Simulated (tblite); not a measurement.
**Run report: C4H4FP, saddle-point search**

The run: saddle-point search of C4H4FP. Method and program: GFN2-xTB saddle search (eigenvector following) and harmonic vibrations, gas phase (tblite 0.8.0).

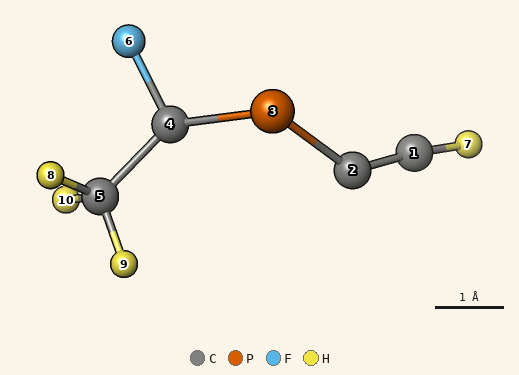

Figure 1. The starting structure (ball-and-stick view, seen at a tilt; atoms are numbered from 1 in the order of the input).

### Input
```
{"job": {"xc": "GFN2-xTB", "basis": "xTB", "kind": "saddle"}, "charge": 0, "multiplicity": 1}
C      2.890949     0.878492     0.277063
C      1.919979     0.257518     0.657551
P      0.336097     0.606401     1.310409
C     -0.802754     0.275392     0.077872
C     -1.447459    -0.943315    -0.479034
F     -1.700428     1.317011     0.042364
H      3.772752     1.330703    -0.082340
H     -2.411028    -0.981291     0.044981
H     -0.908172    -1.869303    -0.304073
H     -1.649936    -0.871608    -1.544794
```

The first line tells a small driver script what to run in tblite; the rest is the geometry in Å.

Launch command:
```bash
OMP_NUM_THREADS=1 python <driver script> task.json out
```

### What the program printed
```
step      E/eV     max force
  0    -481.48671   0.7119
  1    -481.55508   0.4420
  2    -481.60704   0.3821
  3    -481.65147   0.4410
  4    -481.68194   0.3589
  5    -481.76704   0.4259
  6    -481.80993   0.3297
  7    -481.84133   0.3468
  8    -481.86647   0.3692
  9    -481.85426   0.4444
 10    -481.81937   0.5785
 11    -481.79734   0.4088
 12    -481.76768   0.3429
 13    -481.75875   0.4363
 14    -481.72319   0.5822
 15    -481.75412   0.6760
 16    -481.84430   0.4569
 17    -481.94266   0.3520
 18    -482.02283   0.2936
 19    -482.10551   0.3044
 20    -482.18802   0.2800
 21    -482.26091   0.2491
 22    -482.32961   0.2597
 23    -482.38826   0.2208
 24    -482.43762   0.2689
 25    -482.48174   0.1988
 26    -482.52202   0.1950
 27    -482.55971   0.2203
 28    -482.59150   0.1802
 29    -482.61717   0.2553
 30    -482.63810   0.1885
 31    -482.65872   0.2119
 32    -482.67135   0.2747
 33    -482.67745   0.2538
 34    -482.68266   0.3764
 35    -482.68115   0.3322
 36    -482.68649   0.0637
 37    -482.68612   0.1122
 38    -482.68659   0.0145
 39    -482.68584   0.0708
 40    -482.68633   0.0093
 41    -482.68602   0.0129
 42    -482.68578   0.0295
 43    -482.68564   0.0315
 44    -482.68559   0.0319
 45    -482.68564   0.0331
 46    -482.68563   0.0184
 47    -482.68565   0.0232
 48    -482.68565   0.0069
 49    -482.68564   0.0062
 50    -482.68564   0.0010
lowest wavenumbers (cm-1): -88.5 109.9 112.3 268.7 294.1 380.7
```

### Trajectory as extended XYZ (Å, eV, eV/Å), 12 frames, from step=0 to step=50
```
10
Properties=species:S:1:pos:R:3:forces:R:3 step=0 energy=-481.48671
C     2.8909    0.8785    0.2771    0.1380  -0.1950  -0.0040
C     1.9200    0.2575    0.6576    0.0180   0.0690  -0.1830
P     0.3361    0.6064    1.3104   -0.1860   0.6730   0.1390
C    -0.8028    0.2754    0.0779   -0.0320  -0.1140   0.0180
C    -1.4475   -0.9433   -0.4790    0.0330  -0.0390  -0.1200
F    -1.7004    1.3170    0.0424   -0.2590  -0.1830   0.3450
H     3.7728    1.3307   -0.0823    0.0600  -0.2940  -0.0190
H    -2.4110   -0.9813    0.0450    0.0240  -0.2210  -0.1980
H    -0.9082   -1.8693   -0.3041    0.2180   0.1580   0.1410
H    -1.6499   -0.8716   -1.5448   -0.0140   0.1470  -0.1190
10
Properties=species:S:1:pos:R:3:forces:R:3 step=4 energy=-481.68194
C     3.0605    0.9182    0.3110   -0.1910  -0.2210   0.0180
C     1.9998    0.3771    0.5572    0.1220   0.1980  -0.1430
P     0.3873    0.7819    1.1214   -0.1900   0.2590  -0.1420
C    -0.8604    0.2053    0.1147   -0.1580   0.1750   0.1790
C    -1.5238   -0.9837   -0.4943   -0.0330  -0.0100  -0.0320
F    -1.8313    1.1881    0.2545   -0.1690  -0.1630   0.1780
H     3.9982    1.3176    0.0392    0.0260  -0.3210  -0.0120
H    -2.5409   -0.9772   -0.0674    0.2720  -0.1680  -0.1630
H    -1.0467   -1.9343   -0.2556    0.1460   0.2330  -0.0560
H    -1.6428   -0.8931   -1.5809    0.1740   0.0170   0.1740
10
Properties=species:S:1:pos:R:3:forces:R:3 step=9 energy=-481.85426
C     3.1722    0.9545    0.2810   -0.3200  -0.2250  -0.0110
C     2.0329    0.5264    0.3370    0.2770   0.2350  -0.0740
P     0.4096    0.9547    0.8747   -0.3450   0.0460  -0.0980
C    -0.9468    0.1670    0.2092    0.0390   0.3020   0.2360
C    -1.5710   -0.9913   -0.5034    0.1680   0.0540   0.0580
F    -1.9803    0.9820    0.6536    0.0210  -0.1330   0.0690
H     4.1902    1.2398    0.1812   -0.2910  -0.3280  -0.0720
H    -2.6458   -0.8853   -0.3515    0.0170  -0.0830  -0.0500
H    -1.2718   -1.9603   -0.1077    0.2300   0.0730   0.0440
H    -1.3892   -0.9875   -1.5741    0.2030   0.0600  -0.1010
10
Properties=species:S:1:pos:R:3:forces:R:3 step=13 energy=-481.75875
C     3.2273    1.0080    0.2923   -0.3750  -0.2040  -0.0900
C     2.0721    0.6605    0.1206    0.2190   0.1060   0.0850
P     0.4236    1.0617    0.6111   -0.2950   0.0280   0.1430
C    -0.9306    0.1075    0.2201   -0.0840   0.2450   0.1880
C    -1.6203   -1.0012   -0.5167    0.0820  -0.0310  -0.0060
F    -1.9167    0.7717    0.9510    0.0820  -0.1090  -0.1270
H     4.2609    1.2229    0.3938   -0.2460  -0.2470  -0.2160
H    -2.6893   -0.7474   -0.4940    0.2630  -0.1190  -0.1060
H    -1.5142   -1.9746   -0.0197    0.1670   0.2480  -0.0560
H    -1.3127   -1.1089   -1.5585    0.1870   0.0820   0.1840
10
Properties=species:S:1:pos:R:3:forces:R:3 step=18 energy=-482.02283
C     3.1380    0.9607    0.2179   -0.2430  -0.1360  -0.0930
C     1.9580    0.6821    0.1382    0.0750   0.0860   0.0940
P     0.3648    1.0839    0.7752    0.0140   0.1140   0.1150
C    -0.9557    0.1441    0.3014   -0.1340   0.0010   0.0020
C    -1.5331   -0.9588   -0.5270    0.0950   0.1000  -0.0680
F    -1.9897    0.6799    1.0445   -0.1350  -0.0220   0.0110
H     4.1833    1.1154    0.2063   -0.1440  -0.1900  -0.1650
H    -2.5733   -0.6769   -0.7294    0.1890  -0.0630  -0.0740
H    -1.5678   -1.8881    0.0450    0.1180  -0.0040   0.0030
H    -1.0246   -1.1423   -1.4722    0.1650   0.1150   0.1760
10
Properties=species:S:1:pos:R:3:forces:R:3 step=22 energy=-482.32961
C     2.9972    0.8061    0.1605   -0.2390  -0.0910  -0.0450
C     1.7924    0.6885    0.2309    0.1470   0.0550   0.0240
P     0.2515    1.2215    0.8889   -0.0390   0.0500   0.0480
C    -1.0312    0.2601    0.3601   -0.0740  -0.0110   0.0290
C    -1.3838   -0.9096   -0.4997    0.0440   0.0090   0.0330
F    -2.1661    0.7455    0.9628   -0.0370  -0.0380  -0.0190
H     4.0444    0.8148    0.0241   -0.1670  -0.1360  -0.0900
H    -2.4640   -0.8631   -0.6732    0.1880  -0.0360  -0.0540
H    -1.1733   -1.8589    0.0036    0.0750   0.1380  -0.0240
H    -0.8670   -0.9048   -1.4580    0.1010   0.0600   0.0980
10
Properties=species:S:1:pos:R:3:forces:R:3 step=27 energy=-482.55971
C     2.8003    0.6192    0.1039   -0.2170  -0.0380  -0.0030
C     1.6128    0.7069    0.3164    0.1800   0.0090  -0.0170
P     0.1296    1.3638    0.9905   -0.0230   0.0210   0.0160
C    -1.0975    0.3654    0.4076   -0.0430  -0.0230   0.0060
C    -1.2035   -0.8379   -0.4688    0.0140  -0.0220   0.0340
F    -2.3206    0.7646    0.8636    0.0050  -0.0310  -0.0200
H     3.8119    0.4548   -0.1440   -0.1290  -0.0680  -0.0350
H    -2.2639   -1.0757   -0.5877    0.1600   0.0010  -0.0210
H    -0.7007   -1.7038   -0.0294    0.0080   0.1300  -0.0200
H    -0.7684   -0.6573   -1.4522    0.0440   0.0210   0.0590
10
Properties=species:S:1:pos:R:3:forces:R:3 step=31 energy=-482.65872
C     2.6293    0.4828    0.0530   -0.2080   0.0160   0.0370
C     1.4926    0.7364    0.3709    0.1970  -0.0310  -0.0450
P     0.0450    1.4552    1.0602   -0.0110   0.0030   0.0050
C    -1.1317    0.4213    0.4379   -0.0180  -0.0070  -0.0070
C    -1.0645   -0.7779   -0.4457    0.0020  -0.0020  -0.0130
F    -2.4027    0.7346    0.8052    0.0110  -0.0150  -0.0130
H     3.5892    0.1946   -0.2691   -0.0700  -0.0280  -0.0120
H    -2.0703   -1.1833   -0.5639    0.0930   0.0080  -0.0050
H    -0.4172   -1.5449   -0.0183    0.0010   0.0530  -0.0100
H    -0.6698   -0.5188   -1.4302    0.0030   0.0040   0.0610
10
Properties=species:S:1:pos:R:3:forces:R:3 step=36 energy=-482.68649
C     2.4880    0.4249   -0.0327   -0.0310   0.0100   0.0100
C     1.4188    0.8002    0.3745    0.0240  -0.0090  -0.0100
P    -0.0127    1.5223    1.0963    0.0000  -0.0020   0.0000
C    -1.1418    0.4366    0.4729   -0.0010  -0.0040  -0.0010
C    -0.9634   -0.7468   -0.4147    0.0040  -0.0330  -0.0130
F    -2.4326    0.6519    0.8306    0.0020  -0.0010  -0.0010
H     3.3947    0.0556   -0.4157   -0.0050  -0.0020  -0.0050
H    -1.9395   -1.1023   -0.7439    0.0570   0.0160   0.0100
H    -0.4543   -1.5552    0.1159   -0.0310   0.0440  -0.0340
H    -0.3572   -0.4872   -1.2833   -0.0200  -0.0190   0.0440
10
Properties=species:S:1:pos:R:3:forces:R:3 step=40 energy=-482.68633
C     2.4711    0.4092   -0.0309   -0.0010   0.0010   0.0000
C     1.4115    0.7982    0.3871    0.0020   0.0000  -0.0020
P    -0.0186    1.5255    1.1067    0.0000   0.0000   0.0000
C    -1.1436    0.4419    0.4722    0.0000   0.0000   0.0000
C    -0.9514   -0.7399   -0.4147   -0.0020   0.0040   0.0030
F    -2.4383    0.6562    0.8143    0.0000  -0.0010   0.0010
H     3.3702    0.0301   -0.4219    0.0000   0.0010   0.0000
H    -1.9213   -1.1260   -0.7201   -0.0070   0.0000  -0.0040
H    -0.4050   -1.5276    0.1049    0.0010  -0.0070   0.0060
H    -0.3747   -0.4676   -1.2976    0.0070   0.0020  -0.0040
10
Properties=species:S:1:pos:R:3:forces:R:3 step=45 energy=-482.68564
C     2.4726    0.3872   -0.0035    0.0000   0.0000   0.0000
C     1.4129    0.7810    0.4097    0.0000   0.0000   0.0000
P    -0.0181    1.5196    1.1158    0.0000   0.0000   0.0000
C    -1.1456    0.4500    0.4622    0.0000  -0.0010  -0.0010
C    -0.9514   -0.7320   -0.4242    0.0040  -0.0160  -0.0130
F    -2.4437    0.6826    0.7782    0.0010   0.0000   0.0000
H     3.3720    0.0041   -0.3898    0.0000   0.0000   0.0000
H    -1.9137   -1.2036   -0.6165    0.0280   0.0100   0.0040
H    -0.2815   -1.4562    0.0413   -0.0190   0.0190  -0.0160
H    -0.5033   -0.4327   -1.3731   -0.0150  -0.0120   0.0270
10
Properties=species:S:1:pos:R:3:forces:R:3 step=50 energy=-482.68564
C     2.4724    0.3917   -0.0090    0.0000   0.0000   0.0000
C     1.4126    0.7846    0.4047    0.0000   0.0000   0.0000
P    -0.0182    1.5210    1.1135    0.0000   0.0000   0.0000
C    -1.1453    0.4483    0.4643    0.0000   0.0000   0.0000
C    -0.9515   -0.7336   -0.4224    0.0000   0.0000   0.0000
F    -2.4426    0.6770    0.7861    0.0000   0.0000   0.0000
H     3.3719    0.0093   -0.3958    0.0000   0.0000   0.0000
H    -1.9163   -1.1880   -0.6376   -0.0010   0.0000   0.0000
H    -0.3060   -1.4712    0.0546    0.0000   0.0000   0.0000
H    -0.4770   -0.4391   -1.3585    0.0000   0.0000  -0.0010
```

### Key numbers

- outcome: converged
- total energy: −482.6856 eV
- point group: Cs
- hardware: 1 CPU thread, shared host
- wall time: 3.5 s
- peak memory: 0.2 GiB

Hardware: one thread of Intel Xeon Platinum 8559C. The machine was shared with other jobs.
